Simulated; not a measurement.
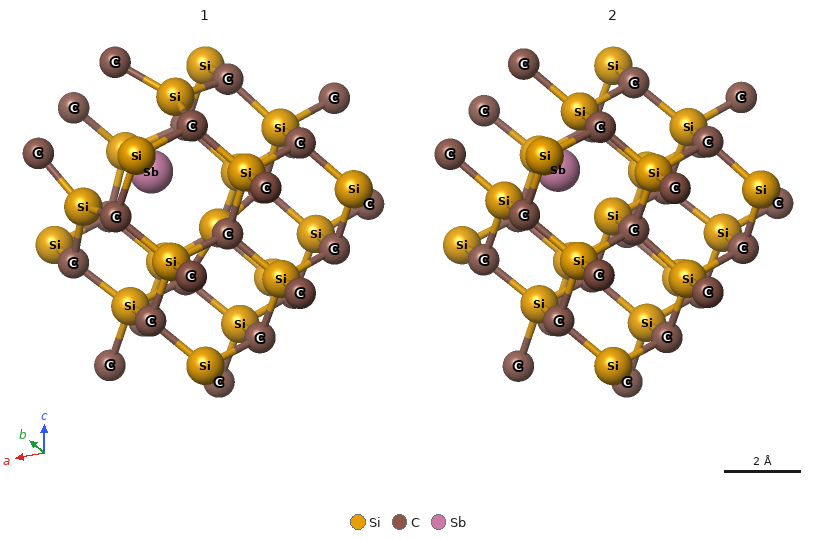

Two geometries of a defect cell of composition Si$_{32}$C$_{31}$Sb (cell charge +2), drawn at one scale. One is the start of a relaxation, the other its converged end. A ball-and-stick model of the atoms within 5.0 Å of the atom that moves most (axes of the cell of the calculation (origin shifted)), seen from a free direction.

Computed with DFT, PBEsol, PAW, plane waves. Settings: plane-wave cutoff 420 eV; k-point mesh 1 × 1 × 1; mesh shifted by (0.25, 0.25, 0.25); collinear spin; atoms relaxed in a fixed cell; force threshold 0.03 eV/Å; at most 80 steps.

### Which one is relaxed?

Structure 1 is the relaxed one. After 6 geometry steps the energy has fallen by 16.159 eV per cell of the calculation. The largest force component goes from 14 to 0.0096 eV/Å. The atom that moves furthest is a Si atom (0.45 Å along [−1 −1 −1]). Largest moves by element: Si 0.45 Å, C 0.13 Å, Sb 0.05 Å. The lattice vectors keep their values. Among the contacts that change: Si–Si 3.060 → 3.811 Å, Si–Si 3.072 → 3.822 Å, Si–Si 3.086 → 3.807 Å, Si–Si 3.060 → 3.770 Å. Among the angles between lasting bonds that change: Si–C–Si 110.9° → 96.8°, Si–C–Si 109.8° → 96.8°, Si–C–Si 108.4° → 96.8°.

Limits of the set-up: the cell is charged, on a uniform background, and energies carry no finite-size correction.

Run time: the PBEsol relaxation behind this (64 atoms in its input) took 57 s on 7 threads of Arm Neoverse V2. Command: `dft run in.yaml --threads 7 --pin off --max-ram 13300MiB --runs-dir r --events-out ev --progress --plain`. The host was shared, so the time is rough. The program was a development build.
